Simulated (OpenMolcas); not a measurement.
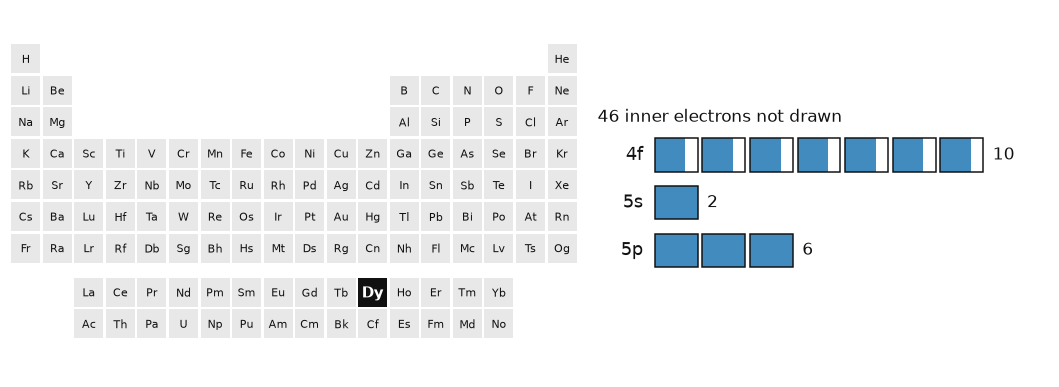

Figure 1. Left, the place of dysprosium in the periodic table; right, the outer shells of the leading configuration of the lowest level: a box for each of the 2l + 1 orbitals, shaded by the share of the shell that is filled, with the electron count at the right.

**Multiconfigurational calculation: Dy²⁺ complex (part 1 of 2)**

System: Dy²⁺ with 6 ligands (Cl; trigonal antiprism, 3 Å), neutralised by 6 outer point charges of +0.67 e, whose field is part of the energies.
Method: state-averaged CASSCF, active space 10 electrons in the shell 4f, basis ANO-RCC-VDZP on the metal and ANO-RCC-VDZP on the ligands, DKH2 scalar Hamiltonian, spin-orbit coupling by RASSI with atomic mean-field integrals (OpenMolcas).

### Input
```
&GATEWAY
Coord
7

Dy 0.0 0.0 0.0
Cl 0.000000 2.617655 1.465566
Cl -2.266956 -1.308828 1.465566
Cl 2.266956 -1.308828 1.465566
Cl 0.000000 -2.617655 -1.465566
Cl 2.266956 1.308828 -1.465566
Cl -2.266956 1.308828 -1.465566
Basis=Dy.ANO-RCC-VDZP,Cl.ANO-RCC-VDZP
Group=XYZ
NoMove
AngMom=0.0 0.0 0.0
AMFI
RICD
XField
3 Angstrom 0
0.000000 4.886289 2.735723 0.666667
4.231651 -2.443145 2.735723 0.666667
4.231651 2.443145 -2.735723 0.666667
&SEWARD
&RASSCF
FileOrb=start.orb
Symmetry=1
Spin=5
nActEl=10 0 0
Inactive=42 39
Ras2=0 7
CIRoot=35 35 1
SDav=35
CIMx=300
Iter=150 100
PrWF=0.3
OrbListing=Nothing
MaxOrb=0
LevShft=1.0
>>> COPY $Project.JobIph JOB001
&RASSCF
FileOrb=start.orb
Symmetry=1
Spin=3
nActEl=10 0 0
Inactive=42 39
Ras2=0 7
CIRoot=162 162 1
SDav=210
CIMx=300
Iter=150 100
PrWF=0.3
OrbListing=Nothing
MaxOrb=0
CIOnly
LevShft=1.0
>>> COPY $Project.JobIph JOB002
&RASSCF
FileOrb=start.orb
Symmetry=1
Spin=1
nActEl=10 0 0
Inactive=42 39
Ras2=0 7
CIRoot=162 162 1
SDav=196
CIMx=300
Iter=150 100
PrWF=0.3
OrbListing=Nothing
MaxOrb=0
CIOnly
LevShft=1.0
>>> COPY $Project.JobIph JOB003
&RASSI
NrOfJobIphs=3 33 106 31
1 2 3 4 5 6 7 8 9 10 11 12 13 14 15 16 17 18 19 20 21 22 23 24 25 26 27
28 29 30 31 32 33
1 2 3 4 5 6 7 8 9 10 11 12 13 14 15 16 17 18 19 20 21 22 23 24 25 26 27
28 29 30 31 32 33 34 35 36 37 38 39 40 41 42 43 44 45 46 47 48 49 50 51
52 53 54 55 56 57 58 59 60 61 62 63 64 65 66 67 68 69 70 71 72 73 74 75
76 77 78 79 80 81 82 83 84 85 86 87 88 89 90 91 92 93 94 95 96 97 98 99
100 101 102 103 104 105 106
1 2 3 4 5 6 7 8 9 10 11 12 13 14 15 16 17 18 19 20 21 22 23 24 25 26 27
28 29 30 31
IphNames
JOB001
JOB002
JOB003
EJob
SpinOrbit
DIPRint=1.0
SOCoupling=1000.0
Subsets=2
Property=9
'ANGMOM' 1 'ANGMOM' 2 'ANGMOM' 3 'MLTPL  1' 1 'MLTPL  1' 2 'MLTPL  1' 3
'AMFI' 1 'AMFI' 2 'AMFI' 3
SOProperty=3
'ANGMOM' 1 'ANGMOM' 2 'ANGMOM' 3
```

The file start.orb holds starting orbitals from an earlier step. A driver script formed the levels outside the program, from RASSI's spin-orbit matrix and the active-space energies, averaged over the components of each term or state.

Hardware: 1 thread of Arm Neoverse V2, 24 GiB of memory available, shared host.

Run as:
```bash
OMP_NUM_THREADS=1 MOLCAS_MEM=2457 MOLCAS_PROJECT=a pymolcas a.inp > a.log  # once for each step of the input, in one work folder
```

### The program's output (extracts)
```
--- SEWARD ---
Basis set label: DY.ANO-RCC...7S6P4D2F1G.

      Electronic valence basis set:
      ------------------
      Associated Effective Charge  66.000000 au
      Associated Actual Charge     66.000000 au
      Nuclear Model: Point charge

      Shell  nPrim  nBasis  Cartesian Spherical Contaminant
         s      25       7        X
         p      22       6        X
         d      15       4                 X
         f      11       2                 X
         g       4       1                 X
                  Relativistic Douglas-Kroll-Hess integrals:
                    - DKH order of Hamiltonian: 2
                    - DKH order of Properties : 0
                  Atomic mean-field integrals
--- RASSCF ---
Wave function specifications:
      -----------------------------

      Number of closed shell electrons         162
      Number of electrons in active shells      10
      Max number of holes in RAS1 space          0
      Max nr of electrons in RAS3 space          0
      Number of inactive orbitals               81
      Number of active orbitals                  7
      Number of secondary orbitals              88
      Spin quantum number                      2.0
      State symmetry                             1
Orbital specifications:
      -----------------------

      Symmetry species                           1   2
                                                ag  au
      Frozen orbitals                            0   0
      Inactive orbitals                         42  39
      Active orbitals                            0   7
      RAS1 orbitals                              0   0
      RAS2 orbitals                              0   7
      RAS3 orbitals                              0   0
      Secondary orbitals                        48  40
      Deleted orbitals                           0   0
      Number of basis functions                 90  86
      Number of CSFs                            35
      Number of root(s) required                35
      Iter CI   SX   CI       RASSCF       Energy    max ROT     max BLB   max BLB  Level Ln srch  Step   QN
          iter iter root      energy       change     param      element    value   shift minimum  type update
 Nr of preliminary CI iterations:   1
      Total energies have been shifted. Add               -14000.00 au
        1   1   12    0  -913.17918889    0.00E+00  -4.63E-02   19  62 2 -1.66E-01*  0.68   0.00    SX    NO
        2   1   11    0  -913.45385347   -2.75E-01* -1.72E-02   40  47 2  8.34E-02*  0.80   0.00    SX    NO
        3   1   12    0  -913.49229000   -3.84E-02*  1.56E-02   45  52 2 -7.04E-02*  0.64   0.00    SX    NO
        4   1   11    0  -913.50046895   -8.18E-03* -1.33E-02   43  50 2  6.38E-02*  0.75   0.00    SX    NO
        5   1   12    0  -913.50351393   -3.04E-03*  1.11E-02   45  52 2 -5.39E-02*  0.64   0.59    SX   YES
        6   1   11    0  -913.50541759   -1.90E-03*  8.59E-03   40  47 2  4.28E-02*  0.73   0.59    SX   YES
        7   1   11    0  -913.50650816   -1.09E-03*  6.83E-03   45  52 2 -3.26E-02*  0.66   0.58    SX   YES
        8   1   10    0  -913.50699641   -4.88E-04*  5.63E-03   45  52 2  2.74E-02*  0.71   0.56    SX   YES
        9   1   11    0  -913.50732797   -3.32E-04*  2.45E-03   45  52 2 -2.21E-02*  0.67   0.56    LS   YES
       10   1    9    0  -913.50787729   -5.49E-04* -6.59E-04   22  44 1  1.41E-03*  0.69   1.01    QN   YES
       11   1    8    0  -913.50791171   -3.44E-05*  7.26E-04   22  44 1  6.56E-04*  0.69   2.11    LS   YES
       12   1    8    0  -913.50792482   -1.31E-05*  1.11E-04    9  59 2  3.38E-04*  0.69   1.00    QN   YES
       13   1    7    0  -913.50792610   -1.27E-06* -9.06E-05   24  57 1 -1.53E-04*  0.69   1.82    LS   YES
       14   1    7    0  -913.50792643   -3.36E-07*  4.36E-05    9  59 2 -2.35E-04*  0.69   1.03    QN   YES
       15   1    6    0  -913.50792658   -1.52E-07*  1.96E-05    9  59 2 -4.93E-05   0.69   1.45    LS   YES
       16   1    6    0  -913.50792660   -1.38E-08* -1.27E-05   43  50 2  4.13E-05   0.69   1.02    QN   YES
       17   1    6    0  -913.50792661   -1.34E-08* -1.36E-05    9  59 2  1.64E-05   0.69   1.98    QN   YES
       18   1    5    0  -913.50792661   -3.61E-09  -2.41E-06   24  57 1 -3.91E-06   0.69   1.11    QN   YES
      Convergence after 18 iterations
       19   1    5    0  -913.50792661   -2.36E-10  -2.41E-06   24  57 1 -2.05E-06   0.69   1.11    QN   YES
      Natural orbitals and occupation numbers for root  1
      sym 2:   1.000000   1.221979   1.778021   1.092498   1.778021   1.221979   1.907502
      Natural orbitals and occupation numbers for root  2
      sym 2:   1.061179   1.237985   1.753556   1.149376   1.322140   1.621264   1.854500
      Natural orbitals and occupation numbers for root  3
      sym 2:   1.515618   1.452724   1.044788   1.483904   1.953039   1.046960   1.502966
::    RASSCF root number  1 Total energy: -14913.58286606
::    RASSCF root number  2 Total energy: -14913.58280916
::    RASSCF root number  3 Total energy: -14913.58280916
::    RASSCF root number  4 Total energy: -14913.58276273
::    RASSCF root number  5 Total energy: -14913.58274553
::    RASSCF root number  6 Total energy: -14913.58274553
::    RASSCF root number  7 Total energy: -14913.58253526
::    RASSCF root number  8 Total energy: -14913.58249505
::    RASSCF root number  9 Total energy: -14913.58249505
::    RASSCF root number 10 Total energy: -14913.58228539
::    RASSCF root number 11 Total energy: -14913.58228539
::    RASSCF root number 12 Total energy: -14913.58225993
::    RASSCF root number 13 Total energy: -14913.58225336
::    RASSCF root number 14 Total energy: -14913.50844046
::    RASSCF root number 15 Total energy: -14913.50831807
::    RASSCF root number 16 Total energy: -14913.50798191
::    RASSCF root number 17 Total energy: -14913.50798191
::    RASSCF root number 18 Total energy: -14913.50793353
::    RASSCF root number 19 Total energy: -14913.50762122
::    RASSCF root number 20 Total energy: -14913.50762122
::    RASSCF root number 21 Total energy: -14913.50758641
::    RASSCF root number 22 Total energy: -14913.46558039
::    RASSCF root number 23 Total energy: -14913.46558039
::    RASSCF root number 24 Total energy: -14913.46545969
::    RASSCF root number 25 Total energy: -14913.46530917
::    RASSCF root number 26 Total energy: -14913.46530917
::    RASSCF root number 27 Total energy: -14913.46517853
::    RASSCF root number 28 Total energy: -14913.46507632
::    RASSCF root number 29 Total energy: -14913.46507632
::    RASSCF root number 30 Total energy: -14913.46486911
--- RASSCF ---
Wave function specifications:
      -----------------------------

      Number of closed shell electrons         162
      Number of electrons in active shells      10
      Max number of holes in RAS1 space          0
      Max nr of electrons in RAS3 space          0
      Number of inactive orbitals               81
      Number of active orbitals                  7
      Number of secondary orbitals              88
      Spin quantum number                      1.0
      State symmetry                             1
Orbital specifications:
      -----------------------

      Symmetry species                           1   2
                                                ag  au
      Frozen orbitals                            0   0
      Inactive orbitals                         42  39
      Active orbitals                            0   7
      RAS1 orbitals                              0   0
      RAS2 orbitals                              0   7
      RAS3 orbitals                              0   0
      Secondary orbitals                        48  40
      Deleted orbitals                           0   0
      Number of basis functions                 90  86
      Number of CSFs                           210
      Number of root(s) required               162
      Iter CI   SX   CI       RASSCF       Energy    max ROT     max BLB   max BLB  Level Ln srch  Step   QN
          iter iter root      energy       change     param      element    value   shift minimum  type update
 Nr of preliminary CI iterations:   1
        1   1    0    0-14913.40691292    0.00E+00   0.00E+00   45  52 2 -9.63E-03*  0.00   0.00    SX    NO
      Natural orbitals and occupation numbers for root  1
      sym 2:   1.417419   1.434374   1.420814   1.447759   1.420814   1.434374   1.424445
      Natural orbitals and occupation numbers for root  2
      sym 2:   1.405378   1.439939   1.416622   1.448773   1.416621   1.439939   1.432729
      Natural orbitals and occupation numbers for root  3
      sym 2:   1.417066   1.410881   1.422961   1.444612   1.433765   1.431289   1.439426
::    RASSCF root number  1 Total energy: -14913.49411337
::    RASSCF root number  2 Total energy: -14913.49411185
::    RASSCF root number  3 Total energy: -14913.49411060
::    RASSCF root number  4 Total energy: -14913.49411060
::    RASSCF root number  5 Total energy: -14913.49410932
::    RASSCF root number  6 Total energy: -14913.49410932
::    RASSCF root number  7 Total energy: -14913.49404641
::    RASSCF root number  8 Total energy: -14913.49404641
::    RASSCF root number  9 Total energy: -14913.49403031
::    RASSCF root number 10 Total energy: -14913.49402141
::    RASSCF root number 11 Total energy: -14913.49399805
::    RASSCF root number 12 Total energy: -14913.49399805
::    RASSCF root number 13 Total energy: -14913.49397364
::    RASSCF root number 14 Total energy: -14913.49397364
::    RASSCF root number 15 Total energy: -14913.49396456
::    RASSCF root number 16 Total energy: -14913.46952492
::    RASSCF root number 17 Total energy: -14913.46951954
::    RASSCF root number 18 Total energy: -14913.46951954
::    RASSCF root number 19 Total energy: -14913.46948546
::    RASSCF root number 20 Total energy: -14913.46948546
::    RASSCF root number 21 Total energy: -14913.46941598
::    RASSCF root number 22 Total energy: -14913.46933964
::    RASSCF root number 23 Total energy: -14913.46919339
::    RASSCF root number 24 Total energy: -14913.46919339
::    RASSCF root number 25 Total energy: -14913.46900300
::    RASSCF root number 26 Total energy: -14913.46900300
::    RASSCF root number 27 Total energy: -14913.46000359
::    RASSCF root number 28 Total energy: -14913.46000359
::    RASSCF root number 29 Total energy: -14913.45999003
::    RASSCF root number 30 Total energy: -14913.45993685
--- RASSCF ---
Wave function specifications:
      -----------------------------

      Number of closed shell electrons         162
      Number of electrons in active shells      10
      Max number of holes in RAS1 space          0
      Max nr of electrons in RAS3 space          0
      Number of inactive orbitals               81
      Number of active orbitals                  7
      Number of secondary orbitals              88
      Spin quantum number                      0.0
      State symmetry                             1
Orbital specifications:
      -----------------------

      Symmetry species                           1   2
                                                ag  au
      Frozen orbitals                            0   0
      Inactive orbitals                         42  39
      Active orbitals                            0   7
      RAS1 orbitals                              0   0
      RAS2 orbitals                              0   7
      RAS3 orbitals                              0   0
      Secondary orbitals                        48  40
      Deleted orbitals                           0   0
      Number of basis functions                 90  86
      Number of CSFs                           196
      Number of root(s) required               162
      Iter CI   SX   CI       RASSCF       Energy    max ROT     max BLB   max BLB  Level Ln srch  Step   QN
          iter iter root      energy       change     param      element    value   shift minimum  type update
 Nr of preliminary CI iterations:   1
        1   1    0    0-14913.33191292    0.00E+00   0.00E+00   45  52 2 -1.68E-02*  0.00   0.00    SX    NO
      Natural orbitals and occupation numbers for root  1
      sym 2:   1.357065   1.490941   1.213768   1.863332   1.357091   1.488495   1.229307
      Natural orbitals and occupation numbers for root  2
      sym 2:   1.357091   1.488495   1.213768   1.863332   1.357065   1.490941   1.229307
      Natural orbitals and occupation numbers for root  3
      sym 2:   1.302583   1.307779   1.815139   1.106368   1.820195   1.307077   1.340859
::    RASSCF root number  1 Total energy: -14913.44030742
::    RASSCF root number  2 Total energy: -14913.44030742
::    RASSCF root number  3 Total energy: -14913.44025636
::    RASSCF root number  4 Total energy: -14913.44025636
::    RASSCF root number  5 Total energy: -14913.44005764
::    RASSCF root number  6 Total energy: -14913.44004374
::    RASSCF root number  7 Total energy: -14913.43987495
::    RASSCF root number  8 Total energy: -14913.43987495
::    RASSCF root number  9 Total energy: -14913.43980379
::    RASSCF root number 10 Total energy: -14913.43980379
::    RASSCF root number 11 Total energy: -14913.43979452
::    RASSCF root number 12 Total energy: -14913.43964740
::    RASSCF root number 13 Total energy: -14913.43963846
::    RASSCF root number 14 Total energy: -14913.43963846
::    RASSCF root number 15 Total energy: -14913.43960223
::    RASSCF root number 16 Total energy: -14913.43960223
::    RASSCF root number 17 Total energy: -14913.43958104
::    RASSCF root number 18 Total energy: -14913.42386366
::    RASSCF root number 19 Total energy: -14913.42386366
::    RASSCF root number 20 Total energy: -14913.42386179
::    RASSCF root number 21 Total energy: -14913.42345482
::    RASSCF root number 22 Total energy: -14913.42345482
::    RASSCF root number 23 Total energy: -14913.41166130
::    RASSCF root number 24 Total energy: -14913.41156408
::    RASSCF root number 25 Total energy: -14913.41156408
::    RASSCF root number 26 Total energy: -14913.41138213
::    RASSCF root number 27 Total energy: -14913.41138213
::    RASSCF root number 28 Total energy: -14913.41121199
::    RASSCF root number 29 Total energy: -14913.41118359
::    RASSCF root number 30 Total energy: -14913.41071397
```

(Continued in part 2.) Outcome of the run: converged.

The OpenMolcas run behind this (7 atoms in its input) took 1.8 min of wall time on one thread of Arm Neoverse V2. The machine was shared with other jobs.
